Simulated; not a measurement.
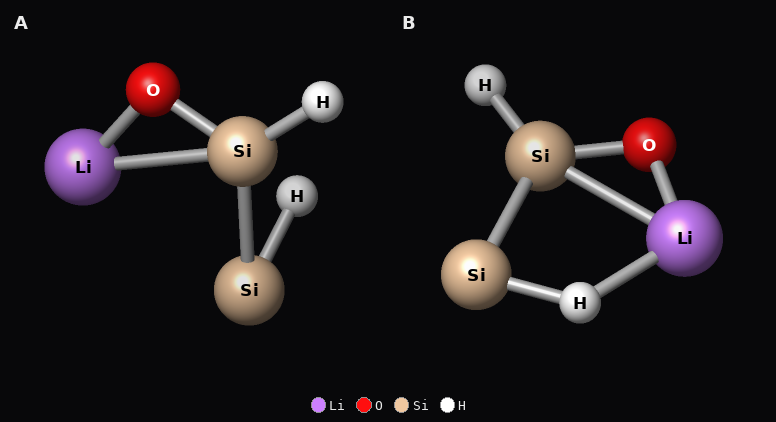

2 stationary structures of one formula. State: neutral, doublet. Geometries: PBE0-D4/def2-TZVP. Electronic energies: UHF-CCSD(T) (frozen core)/def2-TZVPP, without zero-point energy. No frequency run is at hand to confirm each as a minimum.

### Which is lowest in energy, and by how much?

B is lowest (Cs); A lies 28.4 kJ/mol above it (C1).

Give E(B) − E(A) in kJ/mol at these levels too: ωB97M-V/def2-TZVPP; B3LYP-D4/def2-TZVPP; r2SCAN-D4/def2-TZVPP; PBE0-D4/def2-TZVP; UHF-CCSD(T) (frozen core)/def2-TZVPP; PBE0-D4/def2-TZVPP; PBE-D4/def2-TZVPP.

```tsv
level	E(B) − E(A) (kJ/mol)
ωB97M-V/def2-TZVPP	−30.9
B3LYP-D4/def2-TZVPP	−35.0
r2SCAN-D4/def2-TZVPP	−23.5
PBE0-D4/def2-TZVP	−24.4
UHF-CCSD(T) (frozen core)/def2-TZVPP	−28.4
PBE0-D4/def2-TZVPP	−25.2
PBE-D4/def2-TZVPP	−25.9
```

Time and hardware: 14 timed runs behind this (inputs of 6 atoms) took 4.1 to 82 s of wall time each (median 11 s), on 2 threads of Arm Neoverse V2. The hosts were shared with other jobs. The program was a development build.
